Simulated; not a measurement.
# How the atoms sit in KLuS₂

KLuS₂, tetragonal, space group P4̄m2 (No. 115), a = 4.169 Å and c = 7.347 Å. This is the relaxed structure, by PBEsol.

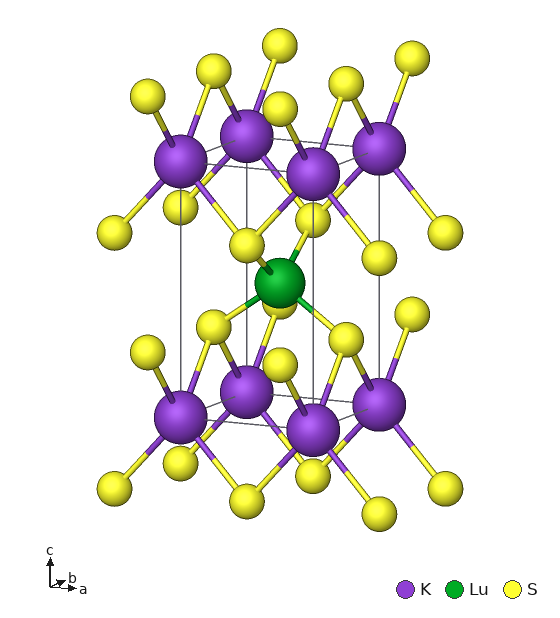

Thin lines mark the conventional cell. Atoms beyond the cell are drawn where they complete the neighbours of those inside.

Each K has four S neighbours, 3.05 Å away. Each Lu has four S neighbours, 2.54 Å away, at the corners of a tetrahedron. The LuS₄ tetrahedra share corners with one another. Each S is bound to two K and two Lu. The bonds link all atoms into one three-dimensional net.

The conventional cell holds 1 formula unit in 127.7 Å³, which makes a density of 3.62 g/cm³. The structure was constructed for the calculation and doesn't come from an experiment.

Cost of the run (cell relaxation, PBEsol, KLuS2, 4 atoms, k-mesh 6×6×4, cutoff 420 eV): 11 s of wall time on 4 threads of Arm Neoverse V2, shared host.
